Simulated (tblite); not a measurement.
Geometry relaxation, with input and output: C2H4AlCl (part 1 of 2)

- system: C2H4AlCl, SMILES C=[CH][AlH][Cl]
- method: GFN2-xTB geometry optimisation, gas phase (tblite 0.8.0)

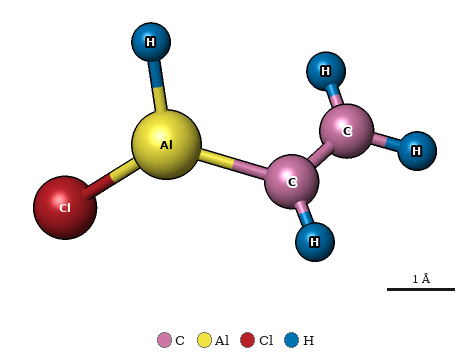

**Figure 1.** The structure as given in the input (ball-and-stick view, seen on its broad side). Sticks mark near contacts.

### Key numbers

```tsv
quantity	value
outcome	converged
total energy	−325.4527 eV
hardware	1 CPU thread, shared host
peak memory	0.18 GiB
```

### Input file
```
{"job": {"kind": "relax", "xc": "GFN2-xTB", "basis": "xTB"}, "charge": 0, "multiplicity": 1}
C     -1.284300     0.099100     0.476000
C     -0.448900    -0.588800    -0.297500
Al     1.348200     0.171000    -0.575200
Cl     3.090500    -0.572400     0.535900
H     -2.293700    -0.314300     0.656800
H     -1.027900     1.041100     0.916300
H     -0.742700    -1.546100    -0.730700
H      1.368000     1.719700    -1.006200
```

The first line tells a small driver script what to run in tblite; the rest is the geometry in Å.

Command:
```bash
OMP_NUM_THREADS=1 python <driver script> task.json out
```

### Output
```
step      E/eV     max force
  0    -324.92011    2.160
  1    -325.06339    1.668
  2    -325.20997    1.489
  3    -325.24514    0.750
  4    -325.26573    0.515
  5    -325.28252    0.321
  6    -325.28796    0.224
  7    -325.29372    0.173
  8    -325.29657    0.212
  9    -325.29861    0.165
 10    -325.29972    0.092
 11    -325.30096    0.135
 12    -325.30279    0.157
 13    -325.30511    0.182
 14    -325.30748    0.172
 15    -325.30969    0.145
 16    -325.31176    0.179
 17    -325.31429    0.187
 18    -325.31793    0.201
 19    -325.32235    0.274
 20    -325.32651    0.234
 21    -325.33016    0.171
 22    -325.33365    0.184
 23    -325.33807    0.263
 24    -325.34422    0.299
 25    -325.34970    0.195
 26    -325.35293    0.158
 27    -325.35501    0.160
 28    -325.35736    0.205
 29    -325.36108    0.277
 30    -325.36460    0.215
 31    -325.36742    0.279
 32    -325.37110    0.168
 33    -325.37456    0.145
 34    -325.37759    0.173
 35    -325.38233    0.246
 36    -325.38668    0.214
 37    -325.39064    0.149
 38    -325.39419    0.162
 39    -325.39764    0.159
 40    -325.40113    0.166
 41    -325.40438    0.350
 42    -325.40885    0.274
 43    -325.41432    0.201
 44    -325.42059    0.135
 45    -325.42167    0.109
 46    -325.42432    0.099
 47    -325.42715    0.093
 48    -325.42892    0.138
 49    -325.43003    0.165
 50    -325.43154    0.143
 51    -325.43285    0.097
 52    -325.43364    0.078
 53    -325.43406    0.077
 54    -325.43433    0.070
 55    -325.43482    0.082
 56    -325.43555    0.114
 57    -325.43684    0.102
 58    -325.43810    0.104
 59    -325.43891    0.077
 60    -325.43939    0.057
 61    -325.43964    0.052
 62    -325.43989    0.043
 63    -325.44024    0.051
 64    -325.44088    0.097
 65    -325.44221    0.165
 66    -325.44458    0.233
 67    -325.44768    0.242
 68    -325.45112    0.137
 69    -325.45243    0.033
 70    -325.45259    0.023
 71    -325.45264    0.020
 72    -325.45266    0.009
```

### Trajectory as extended XYZ (Å, eV, eV/Å), 57 of the 73 frames kept, from step=0 to step=72
```
8
Properties=species:S:1:pos:R:3:forces:R:3 step=0 energy=-324.92011
C    -1.2843    0.0991    0.4760   -0.9290  -0.9450  -0.2240
C    -0.4489   -0.5888   -0.2975    0.6610  -0.0210  -0.4550
Al    1.3482    0.1710   -0.5752    1.4410   0.4380   1.5480
Cl    3.0905   -0.5724    0.5359   -1.4540   0.5720  -1.2330
H    -2.2937   -0.3143    0.6568    0.5000   0.5180   0.1410
H    -1.0279    1.0411    0.9163   -0.0290   0.1410   0.0560
H    -0.7427   -1.5461   -0.7307   -0.3710  -0.0040   0.2230
H     1.3680    1.7197   -1.0062    0.1810  -0.6990  -0.0570
8
Properties=species:S:1:pos:R:3:forces:R:3 step=1 energy=-325.06339
C    -1.2976    0.0856    0.4728    0.3120  -0.2490  -0.3400
C    -0.4395   -0.5891   -0.3040    0.2350   0.1620  -0.0880
Al    1.3688    0.1772   -0.5531    0.9440   0.4060   1.3140
Cl    3.0697   -0.5642    0.5183   -1.1430   0.4620  -1.0230
H    -2.2866   -0.3069    0.6588   -0.1030   0.1840   0.1800
H    -1.0283    1.0431    0.9171   -0.1870  -0.3280  -0.1510
H    -0.7480   -1.5461   -0.7275   -0.2630  -0.0130   0.1520
H     1.3706    1.7098   -1.0070    0.2050  -0.6250  -0.0450
8
Properties=species:S:1:pos:R:3:forces:R:3 step=3 energy=-325.24514
C    -1.2935    0.0719    0.4599    0.3670   0.0150  -0.1800
C    -0.4199   -0.5867   -0.3144    0.0400   0.0430   0.0840
Al    1.4049    0.2039   -0.4895   -0.5070   0.3930   0.3890
Cl    3.0203   -0.5448    0.4701    0.0700  -0.0280  -0.2110
H    -2.2873   -0.2952    0.6672   -0.0820   0.0130   0.0250
H    -1.0368    1.0289    0.9102   -0.0920  -0.2120  -0.1270
H    -0.7610   -1.5448   -0.7187   -0.0150   0.0610   0.0570
H     1.3823    1.6763   -1.0093    0.2190  -0.2850  -0.0360
8
Properties=species:S:1:pos:R:3:forces:R:3 step=4 energy=-325.26573
C    -1.2869    0.0723    0.4563   -0.0580  -0.1830  -0.1030
C    -0.4150   -0.5874   -0.3153   -0.0050  -0.0010   0.0540
Al    1.3939    0.2165   -0.4766   -0.2910   0.1960   0.3770
Cl    3.0199   -0.5449    0.4624    0.0150   0.0060  -0.2140
H    -2.2890   -0.2937    0.6686    0.1370   0.0620  -0.0440
H    -1.0396    1.0227    0.9067    0.0040   0.0200  -0.0330
H    -0.7624   -1.5428   -0.7164    0.0100   0.0190   0.0270
H     1.3883    1.6666   -1.0102    0.1870  -0.1170  -0.0640
8
Properties=species:S:1:pos:R:3:forces:R:3 step=5 energy=-325.28252
C    -1.2825    0.0686    0.4505   -0.2710  -0.1720   0.0110
C    -0.4081   -0.5891   -0.3166   -0.1310  -0.0500   0.0600
Al    1.3777    0.2362   -0.4504   -0.0610  -0.0590   0.2840
Cl    3.0171   -0.5439    0.4465    0.0230   0.0150  -0.1540
H    -2.2876   -0.2899    0.6694    0.1690   0.0190  -0.0950
H    -1.0430    1.0158    0.9017    0.0770   0.1790   0.0270
H    -0.7644   -1.5401   -0.7128    0.0540  -0.0640  -0.0330
H     1.3997    1.6518   -1.0129    0.1400   0.1320  -0.1000
8
Properties=species:S:1:pos:R:3:forces:R:3 step=6 energy=-325.28796
C    -1.2836    0.0659    0.4487   -0.2080  -0.0220   0.0770
C    -0.4078   -0.5905   -0.3161   -0.1320  -0.0680   0.0490
Al    1.3707    0.2426   -0.4363   -0.0040  -0.0900   0.1980
Cl    3.0166   -0.5434    0.4383    0.0500   0.0050  -0.1120
H    -2.2855   -0.2887    0.6684    0.0520  -0.0310  -0.0800
H    -1.0433    1.0153    0.9000    0.0660   0.1350   0.0070
H    -0.7642   -1.5402   -0.7120    0.0580  -0.0980  -0.0520
H     1.4062    1.6484   -1.0155    0.1180   0.1690  -0.0870
8
Properties=species:S:1:pos:R:3:forces:R:3 step=8 energy=-325.29657
C    -1.2905    0.0643    0.4497    0.0030   0.1370   0.0790
C    -0.4146   -0.5955   -0.3114   -0.0310  -0.0400   0.0360
Al    1.3578    0.2497   -0.4068    0.0590   0.0070  -0.0310
Cl    3.0208   -0.5432    0.4208    0.0830  -0.0100  -0.0440
H    -2.2848   -0.2901    0.6635   -0.2020  -0.0630  -0.0030
H    -1.0413    1.0192    0.8965   -0.0070  -0.0020  -0.0340
H    -0.7609   -1.5462   -0.7138    0.0290  -0.0820  -0.0200
H     1.4226    1.6512   -1.0232    0.0660   0.0530   0.0180
8
Properties=species:S:1:pos:R:3:forces:R:3 step=9 energy=-325.29861
C    -1.2938    0.0664    0.4522    0.0200   0.0130  -0.0080
C    -0.4185   -0.5978   -0.3086   -0.0060   0.0190   0.0640
Al    1.3562    0.2501   -0.4008    0.0470   0.0430  -0.0810
Cl    3.0248   -0.5435    0.4158    0.0730  -0.0070  -0.0390
H    -2.2891   -0.2922    0.6616   -0.1640  -0.0090   0.0120
H    -1.0402    1.0218    0.8953   -0.0350  -0.0160  -0.0260
H    -0.7588   -1.5504   -0.7152    0.0130  -0.0300   0.0210
H     1.4284    1.6550   -1.0249    0.0520  -0.0130   0.0570
8
Properties=species:S:1:pos:R:3:forces:R:3 step=10 energy=-325.29972
C    -1.2958    0.0672    0.4534   -0.0640  -0.0180   0.0030
C    -0.4210   -0.5983   -0.3058    0.0540  -0.0080   0.0210
Al    1.3569    0.2501   -0.4006    0.0420   0.0360  -0.0740
Cl    3.0285   -0.5440    0.4134    0.0470   0.0040  -0.0520
H    -2.2939   -0.2934    0.6607   -0.0820   0.0380   0.0070
H    -1.0401    1.0235    0.8946   -0.0570  -0.0380  -0.0260
H    -0.7574   -1.5531   -0.7157    0.0130   0.0230   0.0550
H     1.4318    1.6574   -1.0246    0.0460  -0.0360   0.0660
8
Properties=species:S:1:pos:R:3:forces:R:3 step=12 energy=-325.30279
C    -1.3050    0.0667    0.4555   -0.1050  -0.1070  -0.0470
C    -0.4232   -0.5999   -0.2971    0.0470   0.0180   0.0160
Al    1.3612    0.2530   -0.4026   -0.0070  -0.0610  -0.0090
Cl    3.0397   -0.5441    0.4015    0.0030   0.0190  -0.0750
H    -2.3104   -0.2929    0.6588    0.1010   0.0950  -0.0240
H    -1.0447    1.0241    0.8907   -0.0990  -0.0360  -0.0010
H    -0.7530   -1.5576   -0.7121    0.0280   0.0850   0.0950
H     1.4445    1.6601   -1.0194    0.0320  -0.0120   0.0460
8
Properties=species:S:1:pos:R:3:forces:R:3 step=13 energy=-325.30511
C    -1.3140    0.0642    0.4556   -0.0620  -0.0840  -0.0600
C    -0.4233   -0.6007   -0.2892    0.0150   0.0370   0.0160
Al    1.3640    0.2554   -0.4025   -0.0330  -0.1310   0.0300
Cl    3.0490   -0.5436    0.3881   -0.0110   0.0180  -0.0790
H    -2.3230   -0.2900    0.6569    0.1570   0.0780  -0.0480
H    -1.0518    1.0226    0.8867   -0.1200  -0.0180   0.0210
H    -0.7488   -1.5593   -0.7063    0.0390   0.0790   0.0940
H     1.4570    1.6608   -1.0138    0.0160   0.0210   0.0250
8
Properties=species:S:1:pos:R:3:forces:R:3 step=14 energy=-325.30748
C    -1.3237    0.0608    0.4545    0.0000   0.0040  -0.0390
C    -0.4232   -0.6009   -0.2804   -0.0010   0.0340  -0.0020
Al    1.3658    0.2563   -0.4012   -0.0410  -0.1590   0.0500
Cl    3.0590   -0.5429    0.3717   -0.0130   0.0070  -0.0740
H    -2.3344   -0.2859    0.6541    0.1460   0.0240  -0.0660
H    -1.0619    1.0202    0.8826   -0.1300   0.0110   0.0420
H    -0.7436   -1.5599   -0.6984    0.0450   0.0400   0.0750
H     1.4710    1.6616   -1.0074   -0.0060   0.0380   0.0140
8
Properties=species:S:1:pos:R:3:forces:R:3 step=15 energy=-325.30969
C    -1.3322    0.0583    0.4529    0.0720   0.0890  -0.0180
C    -0.4228   -0.6006   -0.2725   -0.0140   0.0340  -0.0100
Al    1.3665    0.2546   -0.3989   -0.0300  -0.1230   0.0410
Cl    3.0680   -0.5421    0.3551    0.0010  -0.0130  -0.0610
H    -2.3426   -0.2818    0.6502    0.0800  -0.0460  -0.0750
H    -1.0739    1.0182    0.8795   -0.1190   0.0570   0.0600
H    -0.7379   -1.5597   -0.6897    0.0400  -0.0180   0.0450
H     1.4839    1.6626   -1.0012   -0.0300   0.0200   0.0170
8
Properties=species:S:1:pos:R:3:forces:R:3 step=17 energy=-325.31429
C    -1.3447    0.0594    0.4491    0.1000   0.1570   0.0220
C    -0.4225   -0.5977   -0.2586    0.0010   0.0170  -0.0190
Al    1.3667    0.2441   -0.3947    0.0360   0.0650  -0.0110
Cl    3.0860   -0.5424    0.3210    0.0400  -0.0640  -0.0350
H    -2.3529   -0.2779    0.6376   -0.0550  -0.1480  -0.0720
H    -1.1039    1.0199    0.8784   -0.0550   0.1360   0.0590
H    -0.7247   -1.5611   -0.6702    0.0070  -0.0870   0.0070
H     1.5050    1.6651   -0.9872   -0.0740  -0.0770   0.0490
8
Properties=species:S:1:pos:R:3:forces:R:3 step=18 energy=-325.31793
C    -1.3529    0.0641    0.4466    0.0510   0.1190   0.0300
C    -0.4224   -0.5946   -0.2480    0.0120   0.0160  -0.0060
Al    1.3683    0.2353   -0.3924    0.0840   0.1800  -0.0280
Cl    3.1016   -0.5445    0.2929    0.0540  -0.0940  -0.0250
H    -2.3606   -0.2788    0.6246   -0.0790  -0.1670  -0.0660
H    -1.1302    1.0263    0.8802   -0.0030   0.1490   0.0270
H    -0.7135   -1.5643   -0.6540   -0.0190  -0.0720   0.0070
H     1.5189    1.6659   -0.9744   -0.1010  -0.1300   0.0620
8
Properties=species:S:1:pos:R:3:forces:R:3 step=19 energy=-325.32235
C    -1.3632    0.0720    0.4438   -0.0270   0.0330   0.0260
C    -0.4222   -0.5900   -0.2345    0.0200   0.0300   0.0250
Al    1.3724    0.2268   -0.3898    0.1200   0.2450  -0.0210
Cl    3.1224   -0.5490    0.2559    0.0540  -0.1210  -0.0210
H    -2.3710   -0.2830    0.6063   -0.0480  -0.1490  -0.0570
H    -1.1645    1.0376    0.8830    0.0480   0.1130  -0.0350
H    -0.6993   -1.5695   -0.6325   -0.0420  -0.0070   0.0250
H     1.5346    1.6645   -0.9567   -0.1240  -0.1440   0.0590
8
Properties=species:S:1:pos:R:3:forces:R:3 step=21 energy=-325.33016
C    -1.3788    0.0861    0.4395   -0.1180  -0.1110  -0.0010
C    -0.4196   -0.5797   -0.2129    0.0350   0.0640   0.0860
Al    1.3849    0.2247   -0.3834    0.0680   0.0720   0.0570
Cl    3.1547   -0.5630    0.1960    0.0220  -0.1290  -0.0260
H    -2.3853   -0.2976    0.5741    0.0610  -0.0440  -0.0240
H    -1.2168    1.0598    0.8850    0.0800  -0.0280  -0.1490
H    -0.6800   -1.5754   -0.5963   -0.0340   0.1480   0.0620
H     1.5499    1.6544   -0.9266   -0.1150   0.0280  -0.0050
8
Properties=species:S:1:pos:R:3:forces:R:3 step=22 energy=-325.33365
C    -1.3852    0.0891    0.4384   -0.0740  -0.1080  -0.0160
C    -0.4173   -0.5746   -0.2043    0.0370   0.0620   0.0930
Al    1.3915    0.2291   -0.3788    0.0190  -0.0850   0.0980
Cl    3.1650   -0.5717    0.1763   -0.0040  -0.1130  -0.0300
H    -2.3890   -0.3051    0.5633    0.0670  -0.0070  -0.0050
H    -1.2305    1.0665    0.8813    0.0550  -0.0710  -0.1610
H    -0.6757   -1.5738   -0.5835   -0.0050   0.1720   0.0620
H     1.5503    1.6498   -0.9172   -0.0950   0.1500  -0.0420
8
Properties=species:S:1:pos:R:3:forces:R:3 step=23 energy=-325.33807
C    -1.3947    0.0911    0.4370    0.0190  -0.0580  -0.0290
C    -0.4139   -0.5675   -0.1913    0.0340   0.0440   0.0880
Al    1.3999    0.2329   -0.3712   -0.0230  -0.2170   0.1260
Cl    3.1784   -0.5844    0.1504   -0.0430  -0.0900  -0.0360
H    -2.3944   -0.3144    0.5499    0.0410   0.0190   0.0160
H    -1.2468    1.0732    0.8732    0.0090  -0.0970  -0.1490
H    -0.6699   -1.5689   -0.5664    0.0350   0.1540   0.0480
H     1.5504    1.6475   -0.9061   -0.0730   0.2440  -0.0650
8
Properties=species:S:1:pos:R:3:forces:R:3 step=24 energy=-325.34422
C    -1.4096    0.0937    0.4341    0.1370   0.0200  -0.0400
C    -0.4080   -0.5561   -0.1693    0.0230   0.0120   0.0790
Al    1.4127    0.2336   -0.3581   -0.0510  -0.2690   0.1190
Cl    3.1993   -0.6054    0.1084   -0.0950  -0.0610  -0.0390
H    -2.4026   -0.3280    0.5288    0.0000   0.0470   0.0380
H    -1.2738    1.0824    0.8589   -0.0490  -0.1010  -0.1140
H    -0.6594   -1.5594   -0.5383    0.0840   0.0790   0.0150
H     1.5504    1.6487   -0.8892   -0.0490   0.2730  -0.0580
8
Properties=species:S:1:pos:R:3:forces:R:3 step=26 energy=-325.35293
C    -1.4285    0.0999    0.4270    0.1140   0.0490  -0.0280
C    -0.3963   -0.5378   -0.1313    0.0170  -0.0520   0.0570
Al    1.4310    0.2225   -0.3346   -0.0310  -0.0120   0.0000
Cl    3.2285   -0.6412    0.0365   -0.1260  -0.0460  -0.0270
H    -2.4129   -0.3461    0.4946   -0.0130   0.0750   0.0430
H    -1.3255    1.0955    0.8343   -0.0580  -0.0010  -0.0400
H    -0.6361   -1.5431   -0.4904    0.1220  -0.0920  -0.0390
H     1.5489    1.6596   -0.8608   -0.0250   0.0790   0.0350
8
Properties=species:S:1:pos:R:3:forces:R:3 step=27 energy=-325.35501
C    -1.4311    0.1021    0.4242    0.0320   0.0090  -0.0160
C    -0.3928   -0.5353   -0.1212    0.0170  -0.0670   0.0430
Al    1.4333    0.2183   -0.3284   -0.0090   0.1060  -0.0460
Cl    3.2325   -0.6494    0.0171   -0.1100  -0.0570  -0.0190
H    -2.4152   -0.3468    0.4874    0.0030   0.0660   0.0300
H    -1.3411    1.0983    0.8286   -0.0180   0.0510  -0.0260
H    -0.6267   -1.5420   -0.4794    0.1130  -0.1080  -0.0330
H     1.5503    1.6641   -0.8529   -0.0280   0.0010   0.0670
8
Properties=species:S:1:pos:R:3:forces:R:3 step=28 energy=-325.35736
C    -1.4337    0.1046    0.4208   -0.0420  -0.0380  -0.0070
C    -0.3886   -0.5340   -0.1089    0.0070  -0.0640   0.0250
Al    1.4355    0.2162   -0.3216    0.0070   0.1870  -0.0830
Cl    3.2348   -0.6597   -0.0056   -0.0930  -0.0640  -0.0100
H    -2.4182   -0.3461    0.4799    0.0220   0.0490   0.0120
H    -1.3589    1.1024    0.8212    0.0330   0.0860  -0.0200
H    -0.6139   -1.5431   -0.4677    0.0960  -0.1020  -0.0100
H     1.5521    1.6692   -0.8427   -0.0300  -0.0540   0.0930
8
Properties=species:S:1:pos:R:3:forces:R:3 step=30 energy=-325.36460
C    -1.4445    0.1116    0.4083   -0.0580  -0.1400  -0.0160
C    -0.3705   -0.5328   -0.0591   -0.1290   0.0540  -0.0290
Al    1.4449    0.2248   -0.2976    0.0580   0.1670  -0.1220
Cl    3.2342   -0.7094   -0.0909   -0.1400  -0.0040  -0.0020
H    -2.4288   -0.3441    0.4536    0.0640  -0.0230  -0.0440
H    -1.4169    1.1221    0.7848    0.1740   0.0490  -0.0330
H    -0.5592   -1.5510   -0.4240    0.0370  -0.0190   0.1190
H     1.5499    1.6882   -0.7997   -0.0060  -0.0830   0.1260
8
Properties=species:S:1:pos:R:3:forces:R:3 step=31 energy=-325.36742
C    -1.4281    0.1084    0.4050   -0.2650   0.0140   0.0860
C    -0.3620   -0.5409   -0.0569    0.1320  -0.0150  -0.2110
Al    1.4423    0.2415   -0.2994   -0.1890   0.1310  -0.1120
Cl    3.1931   -0.7308   -0.0769    0.1080  -0.0770   0.0110
H    -2.4132   -0.3359    0.4660   -0.0400  -0.1010  -0.0690
H    -1.3982    1.1235    0.7670    0.2070   0.0790   0.0040
H    -0.5439   -1.5562   -0.4328    0.0100  -0.0270   0.1860
H     1.5192    1.6998   -0.7966    0.0360  -0.0050   0.1040
8
Properties=species:S:1:pos:R:3:forces:R:3 step=32 energy=-325.37110
C    -1.4344    0.1088    0.4063   -0.1040  -0.0170   0.0260
C    -0.3637   -0.5383   -0.0567    0.0170   0.0350  -0.1430
Al    1.4431    0.2420   -0.3014   -0.1040   0.0310  -0.0710
Cl    3.2023   -0.7302   -0.0820   -0.0080  -0.0200  -0.0040
H    -2.4183   -0.3402    0.4614   -0.0120  -0.0630  -0.0460
H    -1.3995    1.1254    0.7681    0.1590   0.0230  -0.0130
H    -0.5450   -1.5558   -0.4268    0.0180  -0.0220   0.1660
H     1.5246    1.6978   -0.7934    0.0350   0.0330   0.0860
8
Properties=species:S:1:pos:R:3:forces:R:3 step=33 energy=-325.37456
C    -1.4381    0.1080    0.4073    0.0620  -0.0020  -0.0310
C    -0.3644   -0.5365   -0.0587   -0.0710   0.0630  -0.0910
Al    1.4415    0.2461   -0.3077   -0.0400  -0.0860  -0.0060
Cl    3.2018   -0.7342   -0.0824   -0.0940   0.0310  -0.0240
H    -2.4209   -0.3438    0.4592    0.0010  -0.0290  -0.0140
H    -1.3926    1.1278    0.7652    0.0850  -0.0500  -0.0320
H    -0.5420   -1.5577   -0.4200    0.0150  -0.0200   0.1430
H     1.5237    1.6997   -0.7875    0.0410   0.0930   0.0560
8
Properties=species:S:1:pos:R:3:forces:R:3 step=35 energy=-325.38233
C    -1.4410    0.1075    0.4013    0.2200   0.0300  -0.1070
C    -0.3588   -0.5333   -0.0544   -0.1630   0.0450  -0.0190
Al    1.4336    0.2590   -0.3179    0.0890  -0.1440   0.0760
Cl    3.1750   -0.7677   -0.1086   -0.1520   0.1010  -0.0580
H    -2.4229   -0.3470    0.4502    0.0320   0.0000   0.0470
H    -1.3830    1.1371    0.7364   -0.0290  -0.1270  -0.0640
H    -0.5063   -1.5706   -0.3806   -0.0570  -0.0120   0.0950
H     1.5124    1.7245   -0.7510    0.0600   0.1080   0.0290
8
Properties=species:S:1:pos:R:3:forces:R:3 step=36 energy=-325.38668
C    -1.4418    0.1081    0.3937    0.1780   0.0120  -0.1180
C    -0.3546   -0.5314   -0.0492   -0.1500  -0.0050   0.0160
Al    1.4292    0.2652   -0.3187    0.1320  -0.0720   0.0700
Cl    3.1551   -0.7904   -0.1375   -0.1230   0.1060  -0.0610
H    -2.4241   -0.3471    0.4428    0.0620  -0.0030   0.0690
H    -1.3848    1.1416    0.7140   -0.0530  -0.0920  -0.0740
H    -0.4792   -1.5800   -0.3474   -0.1090  -0.0020   0.0600
H     1.5094    1.7433   -0.7223    0.0630   0.0540   0.0380
8
Properties=species:S:1:pos:R:3:forces:R:3 step=37 energy=-325.39064
C    -1.4433    0.1090    0.3840    0.0710  -0.0230  -0.0960
C    -0.3510   -0.5297   -0.0418   -0.0880  -0.0430   0.0450
Al    1.4280    0.2701   -0.3133    0.1190   0.0180   0.0300
Cl    3.1387   -0.8093   -0.1742   -0.0630   0.0850  -0.0500
H    -2.4262   -0.3467    0.4348    0.0880  -0.0230   0.0740
H    -1.3944    1.1444    0.6914   -0.0410  -0.0070  -0.0810
H    -0.4554   -1.5878   -0.3119   -0.1470  -0.0030   0.0210
H     1.5125    1.7594   -0.6935    0.0600  -0.0050   0.0570
```

Timing: the GFN2-xTB geometry optimisation behind this (8 atoms in its input) took 0.3 s of wall time on one thread of Arm Neoverse V1. The machine was shared with other jobs, which can slow a run.
